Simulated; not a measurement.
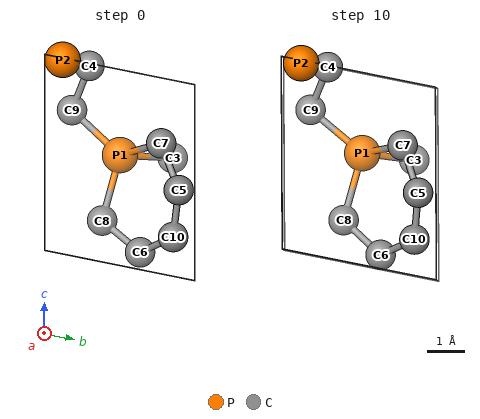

The structure of solid PC4 (a generated structure, set up in P1) (coarse preliminary run) before (left) and after (right) a relaxation, at one scale.

A ball-and-stick model of the cell of the calculation, seen along the a axis.

Theory: DFT PBE, scalar-relativistic, plane waves, PAW. Settings: plane-wave cutoff 420 eV; k-point mesh 4 × 4 × 4; occupations gaussian; smearing width 0.1 eV; no spin polarisation; cell and atoms relaxed; force threshold 0.04 eV/Å; at most 70 steps.

Question: Describe what moved and what it gained.

Answer: The energy falls by 7.5 meV per atom in 8 accepted moves (10 points after the start). Largest force component: 0.35 eV/Å at the start, 0.018 eV/Å at the end. The pressure goes from 2.07 to −0.02 GPa. The line search rejected the trial step at point 8 of the run. The SCF was repeated once at an unchanged geometry on a basis and grid sized afresh for the cell, which shifted the energy by 0.4 meV per atom at most. The atom that moves furthest relative to the cell is P1 (0.11 Å roughly along [−1 1 2]). Largest moves by element: P 0.11 Å, C 0.09 Å. The drawn cell changes as follows: a 4.181 → 4.177 Å (−0.1 %), b 4.234 → 4.354 Å (+2.8 %), c 5.366 → 5.273 Å (−1.7 %), α 100.6° → 100.9°, β 94.2° → 93.1°, γ 98.8° → 100.5°; the volume changes by +0.4 %. Near-neighbour distances that change, for instance: P2–C9 2.260 → 2.070 Å, P1–C8 1.858 → 1.902 Å, P1–C9 1.808 → 1.851 Å, C6–C8 1.457 → 1.490 Å. Among the angles between lasting bonds that change: C6–C4–C9 106.2° → 100.1°, C8–C4–C9 109.5° → 104.2°, P2–C9–C4 85.5° → 90.0°. The space group stays P1 (No. 1). Cost: 3.3 min on 1 thread of Intel(R) Xeon(R) Processor @ 2.50GHz (Skylake/Cascade Lake) (shared host), peak memory 0.39 GiB.
